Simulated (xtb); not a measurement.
**C2H6BS (SMILES [CH2]B(C)S) at GFN0-xTB**

What is the vertical doublet–quartet gap of C2H6BS at GFN0-xTB? 

The calculation is run with xtb 6.7.1.

16 further runs of the same task are left out: 16 set aside as unsound or not needed.

**1. The molecule**

C2H6BS: 10 atoms, total charge 0, spin state doublet. SMILES: `[CH2]B(C)S`. The coordinates come from a PBE0-D4/def2-TZVP relaxation. This is one conformer, not always the lowest.

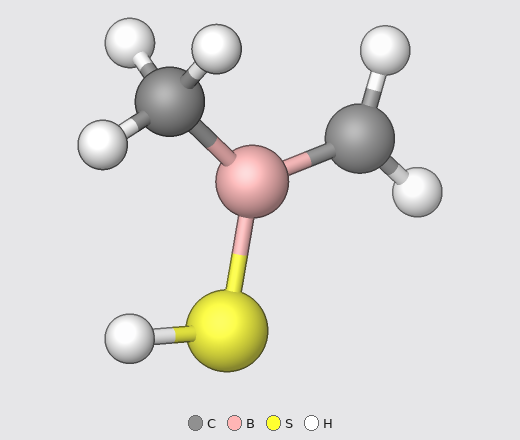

Viewed from a chosen angle; carbon grey, boron pink, sulfur yellow, hydrogen white.

**2. Energy and gradient at GFN0-xTB**

input.inp reads:

```
$chrg 0
$spin 1
$end
```

coord reads:

```
$coord
     -2.546594925546      1.376098563952     -1.163504374932  c
      0.048754934015      0.234892957291     -0.634192087424  b
      0.740772640853     -1.001932791277      1.970606402760  c
      2.227987100934      0.388905636448     -3.250706879581  s
     -4.033431440401      1.411058497258      0.253034328087  h
     -3.071938788192      2.216081826349     -2.961578782514  h
     -0.374732690513     -2.729898359634      2.225908402197  h
      0.211838298571      0.245475423589      3.534543743500  h
      2.728197606122     -1.505166858264      2.190570523666  h
      4.226183505113     -0.732268873292     -2.159201069997  h
$end
```

On the command line:

```console
$ xtb coord --gfn0 --input input.inp --grad > run.log 2> xtb.err
```

Standard output:

```text
* xtb version 6.7.1
[...]
[WARNING] Please study the warnings concerning your input carefully
-1- prog_main_parseArguments: The use of '--gfn0' is discouraged, please use '--gfn 0' next time
########################################################################
[...]
          :  # basis functions                  34          :
[...]
          :  # electrons                        23          :
[...]
 Zeroth order Hamiltonian       ...        0 min,  0.000 sec (  9.827%)
[...]
         ::                     SUMMARY                     ::
         :::::::::::::::::::::::::::::::::::::::::::::::::::::
         :: total energy             -12.117720770965 Eh    ::
         :: gradient norm              0.032407461780 Eh/a0 ::
         :: HOMO-LUMO gap              4.795826331898 eV    ::
         ::.................................................::
         :: H0 energy                -12.226342963887 Eh    ::
         :: repulsion energy           0.150160311681 Eh    ::
         :: electrostat energy        -0.013915940485 Eh    ::
         :: -> Gsolv                   0.000000000000 Eh    ::
         ::    -> Gsasa                0.000000000000 Eh    ::
         ::    -> Gshift               0.000000000000 Eh    ::
         :: dispersion energy         -0.002308682958 Eh    ::
         :: short-range corr.         -0.025313495315 Eh    ::
         :: add. restraining           0.000000000000 Eh    ::
         :: total charge               0.000000000000 e     ::
         :::::::::::::::::::::::::::::::::::::::::::::::::::::
[...]
        12        1.0000           -0.3841357             -10.4529 (HOMO)
        13                         -0.2078924              -5.6570 (LUMO)
[...]
     #   Z          covCN         q      C6AA      α(0)
     1   6 c        2.775    -0.334    39.512    10.262
     2   5 b        2.703     0.030    35.864     9.787
     3   6 c        3.675    -0.325    30.796     8.041
     4  16 s        1.846    -0.062   141.056    20.025
     5   1 h        0.925     0.142     1.446     1.881
     6   1 h        0.925     0.147     1.412     1.858
     7   1 h        0.924     0.116     1.644     2.005
     8   1 h        0.924     0.117     1.637     2.001
     9   1 h        0.924     0.110     1.699     2.038
    10   1 h        0.922     0.059     2.212     2.326
[...]
     #   Z sym  total        # sym  WBO       # sym  WBO       # sym  WBO
 ---------------------------------------------------------------------------
     1   6 c    3.325 --     2 b    1.143     5 h    0.987     6 h    0.985
                             4 s    0.192
     2   5 b    3.175 --     1 c    1.143     4 s    1.055     3 c    0.951
     3   6 c    3.899 --     9 h    0.981     8 h    0.973     7 h    0.969
                             2 b    0.951
     4  16 s    2.238 --     2 b    1.055    10 h    0.961     1 c    0.192
     5   1 h    0.990 --     1 c    0.987
     6   1 h    0.987 --     1 c    0.985
     7   1 h    0.987 --     3 c    0.969
     8   1 h    0.985 --     3 c    0.973
     9   1 h    0.984 --     3 c    0.981
    10   1 h    0.976 --     4 s    0.961
 ---------------------------------------------------------------------------
[...]
          | TOTAL ENERGY              -12.117720770965 Eh   |
          | GRADIENT NORM               0.032407461780 Eh/α |
          | HOMO-LUMO GAP               4.795826331898 eV   |
           -------------------------------------------------
[...]
```

Standard error:

```text
normal termination of xtb
```

It took 0.035 s on 1 thread of Intel Xeon Platinum 8559C (Emerald Rapids), shared host.

**3. The quartet, same level**

xtb.inp reads:

```
$chrg 0
$spin 3
$end
```

mol.xyz reads:

```xyz
10

C     -1.34760     0.72820    -0.61570
B      0.02580     0.12430    -0.33560
C      0.39200    -0.53020     1.04280
S      1.17900     0.20580    -1.72020
H     -2.13440     0.74670     0.13390
H     -1.62560     1.17270    -1.56720
H     -0.19830    -1.44460     1.17790
H      0.11210     0.12990     1.87040
H      1.44370    -0.79650     1.15920
H      2.23640    -0.38750    -1.14260
```

On the command line:

```console
$ xtb mol.xyz --input xtb.inp --grad --gfn 0 --json -P 1 > xtb.out 2> xtb.err
```

Standard output, shortened:

```text
* xtb version 6.7.1
[...]
          :  # basis functions                  34          :
[...]
          :  # electrons                        23          :
[...]
 Zeroth order Hamiltonian       ...        0 min,  0.000 sec ( 10.860%)
[...]
         ::                     SUMMARY                     ::
         :::::::::::::::::::::::::::::::::::::::::::::::::::::
         :: total energy             -11.901226560425 Eh    ::
         :: gradient norm              0.085811352902 Eh/a0 ::
         :: HOMO-LUMO gap              0.360181927271 eV    ::
         ::.................................................::
         :: H0 energy                -12.009848753351 Eh    ::
         :: repulsion energy           0.150160311685 Eh    ::
         :: electrostat energy        -0.013915940485 Eh    ::
         :: -> Gsolv                   0.000000000000 Eh    ::
         ::    -> Gsasa                0.000000000000 Eh    ::
         ::    -> Gshift               0.000000000000 Eh    ::
         :: dispersion energy         -0.002308682958 Eh    ::
         :: short-range corr.         -0.025313495315 Eh    ::
         :: add. restraining           0.000000000000 Eh    ::
         :: total charge              -0.000000000000 e     ::
         :::::::::::::::::::::::::::::::::::::::::::::::::::::
[...]
        13        0.9991           -0.2078924              -5.6570 (HOMO)
        14        0.0009           -0.1946559              -5.2969 (LUMO)
[...]
          | TOTAL ENERGY              -11.901226560425 Eh   |
          | GRADIENT NORM               0.085811352902 Eh/α |
          | HOMO-LUMO GAP               0.360181927271 eV   |
           -------------------------------------------------
[...]
```

Standard error:

```text
normal termination of xtb
```

Wall time 0.039 s (1 thread of Intel Xeon Platinum 8559C (Emerald Rapids), shared host).

**4. Summary of results**

At GFN0-xTB:

| quantity | value |
| --- | --- |
| doublet: total energy | -12.11772 Eh |
| doublet: dipole moment | 1.43 D |
| doublet: HOMO energy (partly filled) | -10.45 eV |
| doublet: LUMO energy | -5.66 eV |
| doublet: dispersion energy | -6.06 kJ/mol |
| doublet: largest force on an atom | 1.104 eV/Å |
| doublet: mean polarisability (D4 model) | 60.2 bohr³ |
| quartet: total energy | -11.90123 Eh |
| quartet: dipole moment | 5.36 D |
| quartet: HOMO energy (partly filled) | -5.66 eV |
| quartet: LUMO energy | -5.30 eV |
| quartet: dispersion energy | -6.06 kJ/mol |
| quartet: largest force on an atom | 3.316 eV/Å |
| quartet: mean polarisability (D4 model) | 60.2 bohr³ |
| vertical energy of the quartet above the doublet | 5.891 eV |

The method runs without spin polarisation, so open shells lack the exchange term that lowers high spin: such gaps come out too high and can have the wrong sign. The largest force (doublet) is 1.10 eV/Å: the shape isn't a stationary point for this species at this level. At this shape the quartet lies 5.89 eV (136 kcal/mol) above the doublet.
